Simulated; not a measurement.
# Vibrational modes of KF

KF (space group P6₃/mmc, No. 194); a = 4.549 Å and c = 5.373 Å. Drawn are two of the zone-centre modes. The arrows give direction and relative size of each atom's displacement. Modes computed with PBE by linear response (a plane-wave cutoff of 420 eV and 6 × 6 × 4 k-points), at the computed lattice constants.

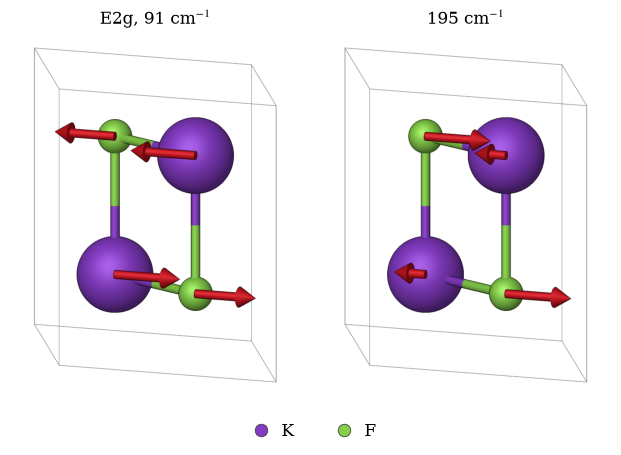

- The E2g mode at 91 cm⁻¹ is twofold, so the motion can also point elsewhere; in it K has 71 % of the kinetic energy. It is seen in Raman scattering.
- The mode at 195 cm⁻¹: F has 67 % of the kinetic energy.

The structure was drawn up for calculations; no measured crystal of this kind stands behind it.

Run time: 90 s on 4 threads of Arm Neoverse V1, shared host (DFPT phonons and Raman tensors, PBE, KF, 4 atoms, k-mesh 6×6×4, cutoff 420 eV).
